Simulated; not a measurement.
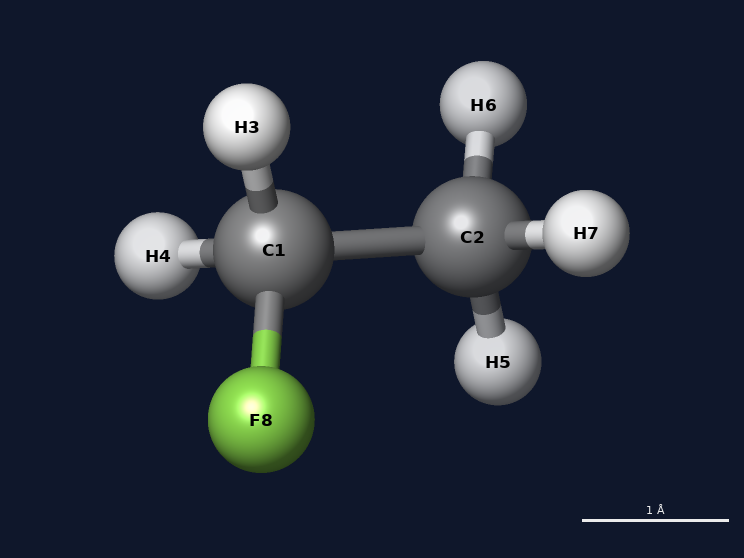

(Drawn from a calculation with the program.)

The view is orthographic, and the bar gives the scale. Geometry: a fixed input geometry, not necessarily a minimum.

Give an XYZ file in the frame of the picture: x to the right, y up, z towards the viewer, origin at the mean of the atomic positions.

```xyz
8
C2H5F
C   -0.68  -0.01   0.30
C    0.69   0.08  -0.35
H   -0.86   0.84   0.97
H   -1.48  -0.05  -0.45
H    0.86  -0.78  -1.00
H    0.76   0.99  -0.95
H    1.47   0.10   0.41
F   -0.76  -1.18   1.06
```
